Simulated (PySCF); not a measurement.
# Run report: C₅H₅F₄N, spin–spin coupling calculation

System: C₅H₅F₄N.
Method: PBE0/STO-3G indirect spin-spin coupling, non-relativistic, gas phase (PySCF 2.14.0).

The geometry comes from this level: GFN2-xTB.

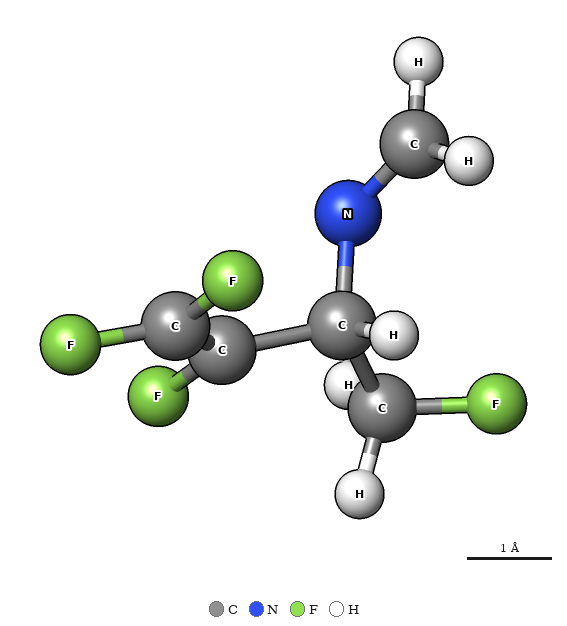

Fig. 1: The input geometry (ball-and-stick view, seen at a tilt).

## Input file
```
{"job": {"kind": "j", "xc": "PBE0", "basis": "STO-3G"}, "charge": 0, "multiplicity": 1}
C      1.449076     1.473269     0.908626
N      0.478298     1.233695     0.158022
C      0.185830    -0.126305    -0.228337
C      0.387579    -0.254084    -1.745046
F      1.725418    -0.306718    -2.019337
C     -1.248883    -0.425197     0.117702
F     -2.168351    -0.162004    -0.825078
C     -1.646824    -0.889074     1.296256
F     -0.798868    -1.178995     2.274913
F     -2.889797    -1.153016     1.655808
H      1.654333     2.502837     1.158477
H      2.109746     0.708962     1.328394
H      0.839009    -0.855849     0.284582
H     -0.023193     0.618487    -2.260163
H     -0.057786    -1.178019    -2.126734
```

The first line tells a small driver script what to run in PySCF; the rest is the geometry in Å.

Machine: 1 CPU thread, shared host.

Launch command:
```bash
OMP_NUM_THREADS=1 python <driver script> task.json out
```

## Output
```
coarse grid: 13936 points
cycle   1  E = -637.9758245654  dE =  1.868e+00  |g| = 7.581e-01  |ddm| = 5.362e+00
cycle   2  E = -637.8740687679  dE =  1.018e-01  |g| = 1.020e+00  |ddm| = 2.266e+00
cycle   3  E = -638.1741447408  dE = -3.001e-01  |g| = 1.140e-01  |ddm| = 1.294e+00
cycle   4  E = -638.1774969606  dE = -3.352e-03  |g| = 5.922e-02  |ddm| = 2.250e-01
cycle   5  E = -638.1784744178  dE = -9.775e-04  |g| = 1.773e-02  |ddm| = 8.654e-02
cycle   6  E = -638.1785717598  dE = -9.734e-05  |g| = 2.253e-03  |ddm| = 2.424e-02
cycle   7  E = -638.1785733061  dE = -1.546e-06  |g| = 6.655e-04  |ddm| = 3.934e-03
final grid: 140312 points
cycle   8  E = -638.1141268601  dE = -8.015e-06  |g| = 4.321e-03  |ddm| = 1.394e-02
cycle   9  E = -638.1141234625  dE =  3.398e-06  |g| = 5.476e-03  |ddm| = 1.294e-02
cycle  10  E = -638.1141325385  dE = -9.076e-06  |g| = 1.150e-03  |ddm| = 7.999e-03
cycle  11  E = -638.1141329398  dE = -4.013e-07  |g| = 1.384e-04  |ddm| = 1.555e-03
cycle  12  E = -638.1141329457  dE = -5.940e-09  |g| = 3.091e-05  |ddm| = 2.097e-04
cycle  13  E = -638.1141329460  dE = -2.201e-10  |g| = 1.660e-05  |ddm| = 6.009e-05
```

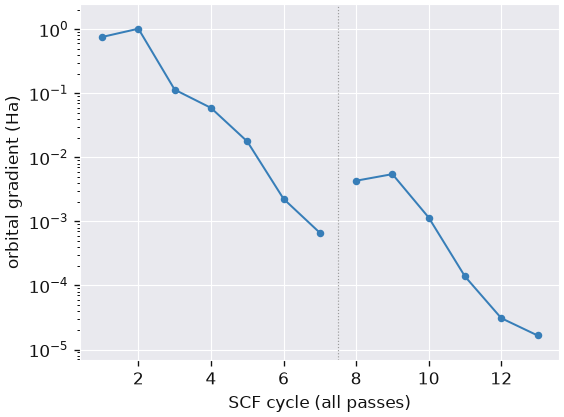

Fig. 2: Convergence of the self-consistent field: orbital gradient against the SCF cycle. The dotted line marks the change from a coarse to the final integration grid. The first 7 cycles use a coarse grid, the final grid takes over at cycle 8, and the field converges after 13 cycles in all.

```
converged SCF energy = -638.1141329460

Indirect spin-spin couplings (Hz)
  i      j    bonds     total        FC       PSO       DSO        SD
  0 C    4 F    4      0.524     0.442     0.026    -0.002     0.059
  0 C    6 F    4      0.619     0.349     0.415    -0.261     0.115
  0 C    9 F    5      0.364     0.154     0.177    -0.187     0.219
  0 C   10 H    1    141.878   141.461    -0.496     0.913         -
  0 C   11 H    1    120.991   120.559    -0.542     0.975         -
  0 C   12 H    3      3.109     3.377    -0.449     0.180         -
  0 C   13 H    4     -0.572    -0.373     0.033    -0.232         -
  0 C   14 H    4      0.410     0.771     0.035    -0.397         -
  1 N    4 F    3     -0.006     0.119    -0.161    -0.045     0.081
  1 N    6 F    3      1.162     0.684     0.137    -0.025     0.366
  1 N    8 F    4     -0.908    -0.778     0.103    -0.039    -0.194
  1 N    9 F    4     -1.294    -0.845    -0.288     0.056    -0.217
  1 N   10 H    2     -6.670    -8.380     1.553     0.158         -
  1 N   11 H    2      2.927     1.204     1.544     0.179         -
  1 N   12 H    2     -0.267    -0.664     0.421    -0.023         -
  1 N   13 H    3     -0.428    -0.234    -0.055    -0.139         -
  1 N   14 H    3     -1.845    -1.991     0.007     0.140         -
  2 C    4 F    2      9.970     8.169     0.851     0.234     0.717
  2 C    6 F    2      7.782     6.114     0.383     0.191     1.094
  2 C    8 F    3     -2.410    -2.275    -0.259     0.244    -0.121
  2 C    9 F    3     -2.128    -2.687     0.299    -0.218     0.478
  2 C   10 H    3     11.084    11.591    -0.049    -0.459         -
  2 C   11 H    3      6.465     6.453    -0.185     0.198         -
  2 C   12 H    1    107.501   106.216    -0.280     1.565         -
  2 C   13 H    2     -3.144    -3.300    -0.003     0.158         -
  2 C   14 H    2     -1.114    -1.265    -0.001     0.152         -
  3 C    4 F    1   -220.605  -216.539   -11.225     1.233     5.925
  3 C    6 F    3     -0.135    -0.632     0.137     0.309     0.051
  3 C    8 F    4      0.434     0.541     0.075    -0.110    -0.072
  3 C    9 F    4      0.433     0.409     0.311    -0.170    -0.118
  3 C   10 H    4     -1.381    -1.144     0.032    -0.269         -
  3 C   11 H    4     -1.045    -0.935     0.007    -0.116         -
  3 C   12 H    2     -4.440    -4.577    -0.031     0.168         -
  3 C   13 H    1    114.249   113.229    -0.316     1.336         -
  3 C   14 H    1    112.967   111.974    -0.331     1.324         -
  4 F    5 C    3     -0.552    -1.211     0.541    -0.116     0.234
  4 F    6 F    4     -0.506    -1.033     0.508    -0.646     0.666
  4 F    9 F    5      1.103    -0.261     2.059    -0.738     0.043
  4 F   10 H    5     -0.823    -0.261     0.177    -0.658    -0.081
  4 F   11 H    5     -0.353    -0.215    -0.341     0.232    -0.029
  4 F   12 H    3     -0.089    -2.290     1.993     0.768    -0.560
  4 F   13 H    2     30.598    23.018    10.784    -0.339    -2.866
  4 F   14 H    2     30.766    23.187    10.853    -0.362    -2.913
  5 C    6 F    1   -261.347  -240.379   -16.381     1.609    -6.196
  5 C    8 F    2      9.702     9.313    -9.569     0.136     9.822
  5 C    9 F    2      2.608     8.353   -15.283     0.051     9.488
  5 C   10 H    4     -1.464    -1.314     0.049    -0.199         -
  5 C   11 H    4     -1.143    -1.126     0.029    -0.046         -
  5 C   12 H    2     -3.184    -3.520    -0.014     0.350         -
  5 C   13 H    3      0.552     0.383     0.030     0.138         -
  5 C   14 H    3      1.348     0.963     0.015     0.369         -
  6 F    7 C    2     15.134    11.538    -7.285     0.214    10.667
  6 F    8 F    3   -105.034    -6.909  -117.631    -1.203    20.709
  6 F    9 F    3     34.483     6.520    -1.236     0.336    28.864
  6 F   10 H    5     -0.478    -0.278     0.698    -0.824    -0.076
  6 F   11 H    5     -0.305    -0.129     0.854    -0.971    -0.059
  6 F   12 H    3     -0.699    -1.236     1.899    -1.290    -0.072
  6 F   13 H    4      0.271    -0.061    -0.992     1.127     0.198
  6 F   14 H    4      0.968     0.092    -0.005     1.087    -0.206
  7 C    8 F    1   -268.923  -239.838   -24.195     1.688    -6.579
  7 C    9 F    1   -275.835  -245.754   -24.709     1.683    -7.055
  7 C   12 H    3      1.351     1.223    -0.190     0.319         -
  7 C   13 H    4     -0.264    -0.146     0.077    -0.195         -
  8 F    9 F    2    -64.816   -35.556   -45.835     0.075    16.501
  8 F   10 H    6     -0.228     0.224    -0.080    -0.432     0.060
  8 F   12 H    4      1.374     0.787    -0.869     1.639    -0.182
  8 F   13 H    5     -0.645     0.054     0.436    -0.935    -0.200
  9 F   13 H    5     -0.289    -0.018     0.650    -0.804    -0.117
  9 F   14 H    5      0.251    -0.130     0.797    -0.454     0.038
 10 H   11 H    2      7.469     9.953     0.568    -3.052         -
 10 H   12 H    4     -2.415    -0.977     0.139    -1.576         -
 10 H   13 H    5     -0.361     0.259     0.080    -0.700         -
 10 H   14 H    5     -0.934     0.313     0.260    -1.506         -
 11 H   12 H    4      3.536     1.659    -0.611     2.487         -
 11 H   13 H    5     -0.757     0.174     0.212    -1.143         -
 11 H   14 H    5     -1.034    -0.189     0.207    -1.052         -
 12 H   13 H    3      7.712     9.453     0.556    -2.297         -
 12 H   14 H    3      0.709     0.655     0.070    -0.016         -
 13 H   14 H    2     -8.940    -7.816     0.412    -1.536         -
```

## Summary

```csv
quantity,value
outcome,converged
total energy,−638.114133 hartree
HOMO,−3.65 eV
LUMO,2.76 eV
dipole moment,1.32 D
wall time,9.1 s
peak memory,0.69 GiB
```

Settings chosen away from the usual ones: PBE0/STO-3G.

Hardware used: one thread of Arm Neoverse V2. The machine was shared with other jobs.
